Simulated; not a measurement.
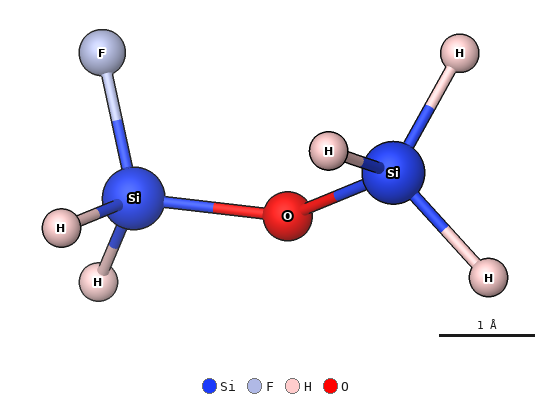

Fig. 1: The starting structure (ball-and-stick view, seen at a tilt). Bond lengths as drawn: F–Si 1.62 Å, H–Si 1.49 to 1.50 Å and O–Si 1.65 to 1.68 Å.

## Run report: Si₂H₅OF, molecular dynamics (part 1 of 2)

Si₂H₅OF, computed with RKS PBE-D4/6-31G*.

It belongs to a series of runs on one base structure; here: dynamics from the start.

Input:
```yaml
crystal:
  periodic: [false, false, false]
  atoms:
    - { symbol: Si, position_ang: [0.054484, 0.036148, 0.023339] }
    - { symbol: F, position_ang: [0.172239, 0.636559, 1.524196] }
    - { symbol: H, position_ang: [1.383537, 0.16282, -0.642762] }
    - { symbol: H, position_ang: [-1.031242, 0.791059, -0.680581] }
    - { symbol: O, position_ang: [-0.319582, -1.572858, 0.076242] }
    - { symbol: Si, position_ang: [-1.656948, -2.506541, 0.464035] }
    - { symbol: H, position_ang: [-1.568811, -2.969089, 1.886279] }
    - { symbol: H, position_ang: [-2.923514, -1.719487, 0.280421] }
    - { symbol: H, position_ang: [-1.671564, -3.693911, -0.44637] }
basis:
  gaussian: { orbitals: "6-31G*" }
hamiltonian:
  xc: pbe
  dispersion: d4
md:
  timestep: 0.5
  n_steps: 100
  ensemble: nvt_nose_hoover
  temperature: 300.0
  initial_velocities: maxwell_boltzmann
  seed: 115025
  nose_hoover: { tau: 50.0, chain_length: 1 }
```

Machine: 1 thread of Arm Neoverse V1, 24 GiB of memory available, shared host.

Launched with:
```bash
dft run input.yaml --threads 1 --pin off --max-ram 2048MiB --backend cpu --events-out ev --progress --plain --runs-dir out
```

Output:
```
Engine: dft, aarch64-unknown-linux-gnu
Functional definition: PBE
  parameter kappa = 0.804
  parameter beta = 0.06672455060314922
  exchange = pbe_x(kappa = kappa, mu = beta*pi^2/3)
  correlation = pbe_c(beta = beta)
899 factors; their error is unknown
mean field evaluation 1: about -20583.5147 eV, gradient 6.0e1 eV
mean field evaluation 2: about -20552.0318 eV, gradient 1.4e2 eV
mean field evaluation 4: about -20589.4004 eV, gradient 1.2e1 eV
mean field evaluation 8: about -20589.6372 eV, gradient 2.4e-1 eV
mean field evaluation 16: about -20589.5582 eV, gradient 3.2e-5 eV
mean field -20589.55817747 eV, -756.6523069183 hartree, gradient 3.2e-5 eV, S^2 0.000000; 0 other end points of the search recorded, 0 dependent functions left out
the calculation of the forces begins
reference -20589.55821887 eV, -756.6523084397 hartree; 25, 25 occupied and 53, 53 virtual orbitals, 899 factors
md step     0: t =     0.00 fs  T =   300.0 K  F+E_penalty+E_count = -20589.72875073 eV  E_kin = 0.271446 eV  conserved = -20589.45730473 eV  (25 SCF iters)
these checks for a lower state are left out or cut short: starts, cluster_reference, orbital_swaps, neighbouring_geometries, increment
899 factors; their error is unknown
mean field -20589.55391383 eV, -756.6521502324 hartree, gradient 9.0e-5 eV, S^2 0.000000; 0 other end points of the search recorded, 0 dependent functions left out
the calculation of the forces begins
reference -20589.55395523 eV, -756.6521517540 hartree; 25, 25 occupied and 53, 53 virtual orbitals, 899 factors
md step     1: t =     0.50 fs  T =   295.4 K  F+E_penalty+E_count = -20589.72449565 eV  E_kin = 0.267241 eV  conserved = -20589.45725487 eV  (25 SCF iters)
[... from here on the SCF iterations and repeated set-up lines of each step are left out, up to the last step ...]
md step     2: t =     1.00 fs  T =   282.2 K  F+E_penalty+E_count = -20589.71245970 eV  E_kin = 0.255323 eV  conserved = -20589.45713748 eV  (26 SCF iters)
md step     3: t =     1.50 fs  T =   262.5 K  F+E_penalty+E_count = -20589.69446659 eV  E_kin = 0.237499 eV  conserved = -20589.45697316 eV  (24 SCF iters)
md step     4: t =     2.00 fs  T =   239.1 K  F+E_penalty+E_count = -20589.67309457 eV  E_kin = 0.216321 eV  conserved = -20589.45678837 eV  (27 SCF iters)
md step     5: t =     2.50 fs  T =   215.2 K  F+E_penalty+E_count = -20589.65125532 eV  E_kin = 0.194675 eV  conserved = -20589.45661159 eV  (26 SCF iters)
md step     6: t =     3.00 fs  T =   193.8 K  F+E_penalty+E_count = -20589.63173659 eV  E_kin = 0.175323 eV  conserved = -20589.45647090 eV  (27 SCF iters)
md step     7: t =     3.50 fs  T =   177.4 K  F+E_penalty+E_count = -20589.61676884 eV  E_kin = 0.160474 eV  conserved = -20589.45638643 eV  (27 SCF iters)
md step     8: t =     4.00 fs  T =   167.4 K  F+E_penalty+E_count = -20589.60769740 eV  E_kin = 0.151466 eV  conserved = -20589.45636878 eV  (22 SCF iters)
md step     9: t =     4.50 fs  T =   164.2 K  F+E_penalty+E_count = -20589.60481101 eV  E_kin = 0.148588 eV  conserved = -20589.45641690 eV  (22 SCF iters)
md step    10: t =     5.00 fs  T =   167.0 K  F+E_penalty+E_count = -20589.60735607 eV  E_kin = 0.151102 eV  conserved = -20589.45651872 eV  (22 SCF iters)
md step    11: t =     5.50 fs  T =   174.0 K  F+E_penalty+E_count = -20589.61372150 eV  E_kin = 0.157416 eV  conserved = -20589.45665541 eV  (28 SCF iters)
md step    12: t =     6.00 fs  T =   182.8 K  F+E_penalty+E_count = -20589.62173955 eV  E_kin = 0.165388 eV  conserved = -20589.45680488 eV  (27 SCF iters)
md step    13: t =     6.50 fs  T =   190.8 K  F+E_penalty+E_count = -20589.62903886 eV  E_kin = 0.172669 eV  conserved = -20589.45694500 eV  (27 SCF iters)
md step    14: t =     7.00 fs  T =   195.7 K  F+E_penalty+E_count = -20589.63339494 eV  E_kin = 0.177052 eV  conserved = -20589.45705707 eV  (27 SCF iters)
md step    15: t =     7.50 fs  T =   195.4 K  F+E_penalty+E_count = -20589.63303935 eV  E_kin = 0.176780 eV  conserved = -20589.45712530 eV  (27 SCF iters)
md step    16: t =     8.00 fs  T =   188.8 K  F+E_penalty+E_count = -20589.62691661 eV  E_kin = 0.170807 eV  conserved = -20589.45713742 eV  (27 SCF iters)
md step    17: t =     8.50 fs  T =   175.7 K  F+E_penalty+E_count = -20589.61487801 eV  E_kin = 0.158985 eV  conserved = -20589.45708670 eV  (28 SCF iters)
md step    18: t =     9.00 fs  T =   157.1 K  F+E_penalty+E_count = -20589.59778828 eV  E_kin = 0.142173 eV  conserved = -20589.45697308 eV  (27 SCF iters)
md step    19: t =     9.50 fs  T =   135.1 K  F+E_penalty+E_count = -20589.57751092 eV  E_kin = 0.122218 eV  conserved = -20589.45680724 eV  (26 SCF iters)
md step    20: t =    10.00 fs  T =   112.5 K  F+E_penalty+E_count = -20589.55672362 eV  E_kin = 0.101770 eV  conserved = -20589.45661285 eV  (27 SCF iters)
md step    21: t =    10.50 fs  T =    92.7 K  F+E_penalty+E_count = -20589.53853638 eV  E_kin = 0.083903 eV  conserved = -20589.45642425 eV  (28 SCF iters)
md step    22: t =    11.00 fs  T =    79.1 K  F+E_penalty+E_count = -20589.52594248 eV  E_kin = 0.071573 eV  conserved = -20589.45628134 eV  (22 SCF iters)
md step    23: t =    11.50 fs  T =    74.1 K  F+E_penalty+E_count = -20589.52119850 eV  E_kin = 0.067010 eV  conserved = -20589.45621856 eV  (21 SCF iters)
md step    24: t =    12.00 fs  T =    78.7 K  F+E_penalty+E_count = -20589.52529512 eV  E_kin = 0.071199 eV  conserved = -20589.45625398 eV  (21 SCF iters)
md step    25: t =    12.50 fs  T =    92.4 K  F+E_penalty+E_count = -20589.53768204 eV  E_kin = 0.083614 eV  conserved = -20589.45638148 eV  (23 SCF iters)
md step    26: t =    13.00 fs  T =   113.0 K  F+E_penalty+E_count = -20589.55635064 eV  E_kin = 0.102289 eV  conserved = -20589.45657433 eV  (27 SCF iters)
md step    27: t =    13.50 fs  T =   137.3 K  F+E_penalty+E_count = -20589.57825144 eV  E_kin = 0.124229 eV  conserved = -20589.45679144 eV  (27 SCF iters)
md step    28: t =    14.00 fs  T =   161.4 K  F+E_penalty+E_count = -20589.59992981 eV  E_kin = 0.146030 eV  conserved = -20589.45698972 eV  (27 SCF iters)
md step    29: t =    14.50 fs  T =   181.8 K  F+E_penalty+E_count = -20589.61820083 eV  E_kin = 0.164540 eV  conserved = -20589.45713393 eV  (27 SCF iters)
md step    30: t =    15.00 fs  T =   196.1 K  F+E_penalty+E_count = -20589.63070736 eV  E_kin = 0.177412 eV  conserved = -20589.45720307 eV  (25 SCF iters)
md step    31: t =    15.50 fs  T =   202.8 K  F+E_penalty+E_count = -20589.63626450 eV  E_kin = 0.183453 eV  conserved = -20589.45719123 eV  (25 SCF iters)
md step    32: t =    16.00 fs  T =   202.0 K  F+E_penalty+E_count = -20589.63496749 eV  E_kin = 0.182732 eV  conserved = -20589.45710590 eV  (25 SCF iters)
md step    33: t =    16.50 fs  T =   195.0 K  F+E_penalty+E_count = -20589.62808549 eV  E_kin = 0.176484 eV  conserved = -20589.45696479 eV  (25 SCF iters)
md step    34: t =    17.00 fs  T =   184.4 K  F+E_penalty+E_count = -20589.61778733 eV  E_kin = 0.166841 eV  conserved = -20589.45679287 eV  (25 SCF iters)
md step    35: t =    17.50 fs  T =   172.9 K  F+E_penalty+E_count = -20589.60674895 eV  E_kin = 0.156444 eV  conserved = -20589.45661860 eV  (25 SCF iters)
md step    36: t =    18.00 fs  T =   163.6 K  F+E_penalty+E_count = -20589.59769927 eV  E_kin = 0.147995 eV  conserved = -20589.45647077 eV  (25 SCF iters)
md step    37: t =    18.50 fs  T =   158.9 K  F+E_penalty+E_count = -20589.59296479 eV  E_kin = 0.143806 eV  conserved = -20589.45637341 eV  (24 SCF iters)
md step    38: t =    19.00 fs  T =   160.7 K  F+E_penalty+E_count = -20589.59408693 eV  E_kin = 0.145417 eV  conserved = -20589.45634163 eV  (22 SCF iters)
md step    39: t =    19.50 fs  T =   169.5 K  F+E_penalty+E_count = -20589.60157835 eV  E_kin = 0.153357 eV  conserved = -20589.45637869 eV  (25 SCF iters)
md step    40: t =    20.00 fs  T =   184.7 K  F+E_penalty+E_count = -20589.61486263 eV  E_kin = 0.167079 eV  conserved = -20589.45647631 eV  (26 SCF iters)
md step    41: t =    20.50 fs  T =   204.5 K  F+E_penalty+E_count = -20589.63239877 eV  E_kin = 0.185076 eV  conserved = -20589.45661726 eV  (25 SCF iters)
md step    42: t =    21.00 fs  T =   226.7 K  F+E_penalty+E_count = -20589.65195124 eV  E_kin = 0.205145 eV  conserved = -20589.45677936 eV  (25 SCF iters)
md step    43: t =    21.50 fs  T =   248.4 K  F+E_penalty+E_count = -20589.67094043 eV  E_kin = 0.224733 eV  conserved = -20589.45693908 eV  (25 SCF iters)
md step    44: t =    22.00 fs  T =   266.7 K  F+E_penalty+E_count = -20589.68681137 eV  E_kin = 0.241298 eV  conserved = -20589.45707600 eV  (24 SCF iters)
md step    45: t =    22.50 fs  T =   279.2 K  F+E_penalty+E_count = -20589.69737039 eV  E_kin = 0.252646 eV  conserved = -20589.45717262 eV  (24 SCF iters)
md step    46: t =    23.00 fs  T =   284.3 K  F+E_penalty+E_count = -20589.70107270 eV  E_kin = 0.257224 eV  conserved = -20589.45721499 eV  (25 SCF iters)
md step    47: t =    23.50 fs  T =   281.1 K  F+E_penalty+E_count = -20589.69724961 eV  E_kin = 0.254346 eV  conserved = -20589.45719349 eV  (25 SCF iters)
md step    48: t =    24.00 fs  T =   270.1 K  F+E_penalty+E_count = -20589.68626097 eV  E_kin = 0.244350 eV  conserved = -20589.45710477 eV  (27 SCF iters)
md step    49: t =    24.50 fs  T =   252.7 K  F+E_penalty+E_count = -20589.66953980 eV  E_kin = 0.228641 eV  conserved = -20589.45695514 eV  (27 SCF iters)
md step    50: t =    25.00 fs  T =   231.6 K  F+E_penalty+E_count = -20589.64948061 eV  E_kin = 0.209579 eV  conserved = -20589.45676341 eV  (27 SCF iters)
md step    51: t =    25.50 fs  T =   210.2 K  F+E_penalty+E_count = -20589.62913008 eV  E_kin = 0.190174 eV  conserved = -20589.45656158 eV  (27 SCF iters)
md step    52: t =    26.00 fs  T =   191.8 K  F+E_penalty+E_count = -20589.61167951 eV  E_kin = 0.173583 eV  conserved = -20589.45639043 eV  (27 SCF iters)
md step    53: t =    26.50 fs  T =   179.6 K  F+E_penalty+E_count = -20589.59983127 eV  E_kin = 0.162484 eV  conserved = -20589.45628825 eV  (27 SCF iters)
md step    54: t =    27.00 fs  T =   175.2 K  F+E_penalty+E_count = -20589.59519394 eV  E_kin = 0.158485 eV  conserved = -20589.45628162 eV  (27 SCF iters)
md step    55: t =    27.50 fs  T =   178.7 K  F+E_penalty+E_count = -20589.59787822 eV  E_kin = 0.161720 eV  conserved = -20589.45637368 eV  (27 SCF iters)
md step    56: t =    28.00 fs  T =   188.8 K  F+E_penalty+E_count = -20589.60644225 eV  E_kin = 0.170795 eV  conserved = -20589.45654352 eV  (27 SCF iters)
md step    57: t =    28.50 fs  T =   202.4 K  F+E_penalty+E_count = -20589.61821081 eV  E_kin = 0.183094 eV  conserved = -20589.45675197 eV  (26 SCF iters)
md step    58: t =    29.00 fs  T =   215.9 K  F+E_penalty+E_count = -20589.62987512 eV  E_kin = 0.195358 eV  conserved = -20589.45695352 eV  (27 SCF iters)
md step    59: t =    29.50 fs  T =   225.9 K  F+E_penalty+E_count = -20589.63819662 eV  E_kin = 0.204382 eV  conserved = -20589.45710922 eV  (27 SCF iters)
md step    60: t =    30.00 fs  T =   229.5 K  F+E_penalty+E_count = -20589.64062955 eV  E_kin = 0.207626 eV  conserved = -20589.45719251 eV  (26 SCF iters)
md step    61: t =    30.50 fs  T =   225.1 K  F+E_penalty+E_count = -20589.63574669 eV  E_kin = 0.203644 eV  conserved = -20589.45719369 eV  (27 SCF iters)
md step    62: t =    31.00 fs  T =   212.5 K  F+E_penalty+E_count = -20589.62341705 eV  E_kin = 0.192271 eV  conserved = -20589.45711657 eV  (27 SCF iters)
md step    63: t =    31.50 fs  T =   192.9 K  F+E_penalty+E_count = -20589.60475963 eV  E_kin = 0.174579 eV  conserved = -20589.45697619 eV  (27 SCF iters)
md step    64: t =    32.00 fs  T =   168.7 K  F+E_penalty+E_count = -20589.58191628 eV  E_kin = 0.152664 eV  conserved = -20589.45679528 eV  (27 SCF iters)
md step    65: t =    32.50 fs  T =   142.9 K  F+E_penalty+E_count = -20589.55769607 eV  E_kin = 0.129295 eV  conserved = -20589.45660122 eV  (27 SCF iters)
md step    66: t =    33.00 fs  T =   118.8 K  F+E_penalty+E_count = -20589.53513977 eV  E_kin = 0.107481 eV  conserved = -20589.45642267 eV  (27 SCF iters)
md step    67: t =    33.50 fs  T =    99.5 K  F+E_penalty+E_count = -20589.51705848 eV  E_kin = 0.090017 eV  conserved = -20589.45628730 eV  (22 SCF iters)
md step    68: t =    34.00 fs  T =    87.4 K  F+E_penalty+E_count = -20589.50560217 eV  E_kin = 0.079057 eV  conserved = -20589.45621462 eV  (22 SCF iters)
md step    69: t =    34.50 fs  T =    83.8 K  F+E_penalty+E_count = -20589.50193722 eV  E_kin = 0.075791 eV  conserved = -20589.45621464 eV  (21 SCF iters)
md step    70: t =    35.00 fs  T =    88.7 K  F+E_penalty+E_count = -20589.50608347 eV  E_kin = 0.080281 eV  conserved = -20589.45628489 eV  (21 SCF iters)
md step    71: t =    35.50 fs  T =   101.1 K  F+E_penalty+E_count = -20589.51694497 eV  E_kin = 0.091484 eV  conserved = -20589.45641141 eV  (22 SCF iters)
md step    72: t =    36.00 fs  T =   118.8 K  F+E_penalty+E_count = -20589.53251908 eV  E_kin = 0.107450 eV  conserved = -20589.45657321 eV  (27 SCF iters)
md step    73: t =    36.50 fs  T =   138.9 K  F+E_penalty+E_count = -20589.55022822 eV  E_kin = 0.125651 eV  conserved = -20589.45674557 eV  (26 SCF iters)
md step    74: t =    37.00 fs  T =   158.4 K  F+E_penalty+E_count = -20589.56730922 eV  E_kin = 0.143353 eV  conserved = -20589.45690498 eV  (26 SCF iters)
md step    75: t =    37.50 fs  T =   174.6 K  F+E_penalty+E_count = -20589.58119559 eV  E_kin = 0.158002 eV  conserved = -20589.45703054 eV  (26 SCF iters)
md step    76: t =    38.00 fs  T =   185.2 K  F+E_penalty+E_count = -20589.58985875 eV  E_kin = 0.167565 eV  conserved = -20589.45710523 eV  (26 SCF iters)
md step    77: t =    38.50 fs  T =   188.8 K  F+E_penalty+E_count = -20589.59208872 eV  E_kin = 0.170808 eV  conserved = -20589.45711622 eV  (27 SCF iters)
md step    78: t =    39.00 fs  T =   185.1 K  F+E_penalty+E_count = -20589.58770181 eV  E_kin = 0.167519 eV  conserved = -20589.45705650 eV  (27 SCF iters)
md step    79: t =    39.50 fs  T =   175.3 K  F+E_penalty+E_count = -20589.57764879 eV  E_kin = 0.158607 eV  conserved = -20589.45692774 eV  (27 SCF iters)
md step    80: t =    40.00 fs  T =   161.4 K  F+E_penalty+E_count = -20589.56397832 eV  E_kin = 0.146078 eV  conserved = -20589.45674411 eV  (27 SCF iters)
md step    81: t =    40.50 fs  T =   146.8 K  F+E_penalty+E_count = -20589.54960412 eV  E_kin = 0.132805 eV  conserved = -20589.45653410 eV  (26 SCF iters)
md step    82: t =    41.00 fs  T =   134.9 K  F+E_penalty+E_count = -20589.53785066 eV  E_kin = 0.122075 eV  conserved = -20589.45633721 eV  (27 SCF iters)
md step    83: t =    41.50 fs  T =   129.3 K  F+E_penalty+E_count = -20589.53182228 eV  E_kin = 0.116974 eV  conserved = -20589.45619805 eV  (22 SCF iters)
md step    84: t =    42.00 fs  T =   132.3 K  F+E_penalty+E_count = -20589.53371474 eV  E_kin = 0.119706 eV  conserved = -20589.45615212 eV  (22 SCF iters)
md step    85: t =    42.50 fs  T =   144.8 K  F+E_penalty+E_count = -20589.54426290 eV  E_kin = 0.131048 eV  conserved = -20589.45621428 eV  (22 SCF iters)
md step    86: t =    43.00 fs  T =   165.9 K  F+E_penalty+E_count = -20589.56250328 eV  E_kin = 0.150103 eV  conserved = -20589.45637298 eV  (27 SCF iters)
md step    87: t =    43.50 fs  T =   192.8 K  F+E_penalty+E_count = -20589.58594231 eV  E_kin = 0.174459 eV  conserved = -20589.45659326 eV  (27 SCF iters)
md step    88: t =    44.00 fs  T =   221.8 K  F+E_penalty+E_count = -20589.61108547 eV  E_kin = 0.200697 eV  conserved = -20589.45682785 eV  (27 SCF iters)
md step    89: t =    44.50 fs  T =   248.8 K  F+E_penalty+E_count = -20589.63416439 eV  E_kin = 0.225092 eV  conserved = -20589.45703053 eV  (27 SCF iters)
md step    90: t =    45.00 fs  T =   270.0 K  F+E_penalty+E_count = -20589.65185973 eV  E_kin = 0.244334 eV  conserved = -20589.45716711 eV  (27 SCF iters)
```

Run time: the PBE-D4/6-31G* dynamics run behind this (9 atoms in its input) needed 4 min of wall time on one thread of Arm Neoverse V1. The machine was shared, and the program was a development build.
